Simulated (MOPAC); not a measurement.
**CH2BClO2 (SMILES OB1OC1Cl) at MNDOD**

Aim: the vertical ionisation energy of CH2BClO2 at MNDOD, from 2 runs. 

The calculation is run with MOPAC 23.2.5.

2 further runs of the same task are left out: 2 set aside as unsound or not needed.

## (1) The molecule

The species is CH2BClO2 (7 atoms), meant as a singlet with charge 0. As SMILES, `OB1OC1Cl`. The shape was relaxed beforehand at MNDOD. This is one conformer, not always the lowest.

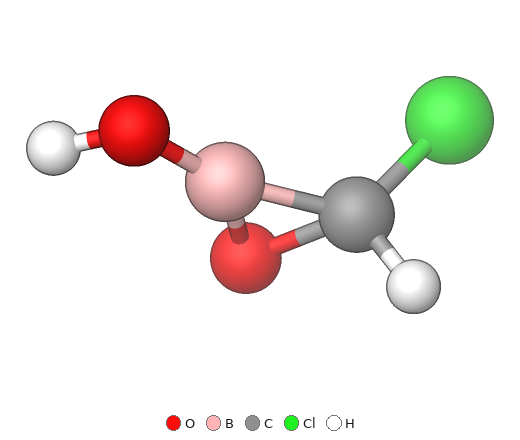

Viewed from a chosen angle; oxygen red, boron pink, carbon grey, chlorine green, hydrogen white.

## (2) Vibrational wavenumbers at MNDOD

File ch2bclo2.mop:

```
mndod thermo(200,600,200) force aux(precision=9) threads=1
CH2BClO2, MNDOD

O     -1.083480 +1     0.042240 +1     1.499771 +1
B     -0.315103 +1    -0.095247 +1     0.429663 +1
O     -0.178359 +1    -0.872457 +1    -0.689928 +1
C      0.830914 +1     0.184726 +1    -0.538732 +1
Cl     0.743068 +1     1.409963 +1    -1.806821 +1
H     -1.811297 +1    -0.562922 +1     1.577182 +1
H      1.875640 +1    -0.165110 +1    -0.431408 +1
```

Launch:

```console
$ mopac ch2bclo2.mop
```

ch2bclo2.out:

```text
MOPAC v23.2.5
MNDOD CALCULATION RESULTS
[...]
           Empirical Formula: C H2 O2 B Cl  =     7 atoms
      MOLECULAR POINT GROUP   :   C1
[...]
 DIPOLE           X         Y         Z       TOTAL
 POINT-CHG.    -1.745    -0.151    -1.147     2.093
 HYBRID        -0.137     0.808    -0.186     0.840
 SUM           -1.881     0.657    -1.333     2.397
          GRADIENT NORM =   0.11545
[...]
          ZERO POINT ENERGY      27.330 KCAL/MOL
[...]
 FREQUENCY           166.74         O 1 -- B 2         +24.5% (278.8%)      0.5%
[...]
 FREQUENCY           347.82         B 2 -- C 4         +22.2% (155.3%)      3.4%
[...]
 FREQUENCY          1394.40         B 2 -- O 3         +25.2% ( 61.2%)     46.9%
[...]
 FREQUENCY          1988.98         O 1 -- B 2         +31.3% ( 82.7%)     99.9%
[...]
 FREQUENCY          3296.89         C 4 -- H 7         +97.5% (100.0%)    100.0%
[...]
 FREQUENCY          3953.25         O 1 -- H 6         +99.6% (100.0%)     99.9%
[...]
   TEMP. (K)   PARTITION FUNCTION   H.O.F.    ENTHALPY  HEAT CAPACITY ENTROPY
                                   KCAL/MOL   CAL/MOLE    CAL/K/MOL  CAL/K/MOL
 298.00  VIB.     0.3153D+01                  1178.3800     9.3515     6.2366
         ROT.     0.1203D+06                   888.3052     2.9809    26.2277
         INT.     0.3794D+06                  2066.6852    12.3324    32.4643
         TRA.     0.8572D+27                  1480.5087     4.9681    39.4766
         TOT.                     -105.796    3547.1939    17.3006    71.9409
 200.00  VIB.     0.1724D+01                   437.4109     5.7203     3.2696
         ROT.     0.6615D+05                   596.1780     2.9809    25.0389
[...]
           FORCE CONSTANT IN CARTESIAN COORDINATES (Millidynes/A)
    ATOM   CHEMICAL       X               Y               Z
   NUMBER   SYMBOL  FORCE CONSTANT  FORCE CONSTANT  FORCE CONSTANT
      1       O       11.421491        7.897014        0.455313
      2       B       18.460734        5.015994        1.484569
      3       O        5.776330        9.990435        0.786171
      4       C        8.122736        7.120511        7.313479
      5      Cl        1.543283        0.890075        3.896817
      6       H        2.697096        6.905216        0.169433
      7       H        2.005988        1.338336        4.234391
[...]
 * JOB ENDED NORMALLY *
[...]
```

Wall time 0.08 s (1 thread of Intel Xeon 6975P-C (Granite Rapids), shared host).

## (3) The doublet cation: a single-point energy at MNDOD

File calc.mop:

```
MNDOD CHARGE=1 DISP 1SCF DOUBLET UHF AUX(PRECISION=9) THREADS=1
CH2BClO2 energy

O -1.083480 1 0.042240 1 1.499771 1
B -0.315103 1 -0.095247 1 0.429663 1
O -0.178359 1 -0.872457 1 -0.689928 1
C 0.830914 1 0.184726 1 -0.538732 1
Cl 0.743068 1 1.409963 1 -1.806821 1
H -1.811297 1 -0.562922 1 1.577182 1
H 1.875640 1 -0.165110 1 -0.431408 1
```

Launch:

```console
$ mopac calc.mop
```

calc.out, cut to the lines that bear on the results:

```text
MOPAC v23.2.5
MNDOD CALCULATION RESULTS
[...]
           Empirical Formula: C H2 O2 B Cl  =     7 atoms
      MOLECULAR POINT GROUP   :   C1
[...]
     SCF FIELD WAS ACHIEVED
[...]
                              SUM =        132.05387 KCAL/MOL = FINAL HEAT OF FORMATION
          TOTAL ENERGY            =      -1126.17415 EV
          ELECTRONIC ENERGY       =      -3001.03107 EV
          CORE-CORE REPULSION     =       1874.85692 EV
          COSMO AREA              =        109.52 SQUARE ANGSTROMS
          COSMO VOLUME            =         93.27 CUBIC ANGSTROMS
          IONIZATION POTENTIAL    =         17.290220 EV
          ALPHA SOMO LUMO (EV)    =        -17.290 -5.535
          BETA  SOMO LUMO (EV)    =        -17.333-10.023
          NO. OF ALPHA ELECTRONS  =         14
          NO. OF BETA  ELECTRONS  =         13
          MOLECULAR WEIGHT        =         92.2886         POINT GROUP:  C1
[...]
                             CARTESIAN COORDINATES
   1    O       -1.083480000     0.042240000     1.499771000
   2    B       -0.315103000    -0.095247000     0.429663000
   3    O       -0.178359000    -0.872457000    -0.689928000
   4    C        0.830914000     0.184726000    -0.538732000
   5   Cl        0.743068000     1.409963000    -1.806821000
   6    H       -1.811297000    -0.562922000     1.577182000
   7    H        1.875640000    -0.165110000    -0.431408000
           Empirical Formula: C H2 O2 B Cl  =     7 atoms
      MOLECULAR POINT GROUP   :   C1
[...]
              NET ATOMIC CHARGES AND DIPOLE CONTRIBUTIONS
  ATOM NO.   TYPE          CHARGE      No. of ELECS.   s-Pop       p-Pop       d-Pop
    1          O          -0.122366        6.1224     1.74896     4.37341
    2          B           0.245958        2.7540     1.03576     1.71829
    3          O          -0.134019        6.1340     1.86079     4.27323
    4          C          -0.054127        4.0541     1.28121     2.77292
    5         Cl           0.606294        6.3937     1.94695     4.39669     0.05006
    6          H           0.283370        0.7166     0.71663
    7          H           0.174889        0.8251     0.82511
 DIPOLE           X         Y         Z       TOTAL
 POINT-CHG.     0.772     1.643    -0.573     1.904
 HYBRID        -0.066    -0.534    -0.083     0.544
 SUM            0.706     1.109    -0.656     1.469
[...]
                    (S**2)  =    0.758536
[...]
 * JOB ENDED NORMALLY *
[...]
```

It took 0.04 s on 1 thread of Intel Xeon 6975P-C (Granite Rapids), shared host.

## (4) Results

Level: MNDOD.

```
                                          quantity            value
                   run 2, MNDOD: heat of formation  -105.8 kcal/mol
          run 2, MNDOD: lowest harmonic wavenumber         167 cm⁻¹
         run 2, MNDOD: highest harmonic wavenumber        3953 cm⁻¹
                   run 2, MNDOD: zero-point energy     114.3 kJ/mol
                      doublet cation: total energy     -41.38614 Eh
        doublet cation: HOMO energy (over α and β)        -17.29 eV
                 doublet cation: heat of formation   132.1 kcal/mol
                              doublet cation: ⟨S²⟩            0.759
vertical ionisation energy (to the doublet cation)        10.314 eV
```

What this shows: Removing an electron at fixed nuclei costs 10.31 eV (238 kcal/mol). All 15 modes (run 2, MNDOD) are real, so the shape is a minimum at this level.
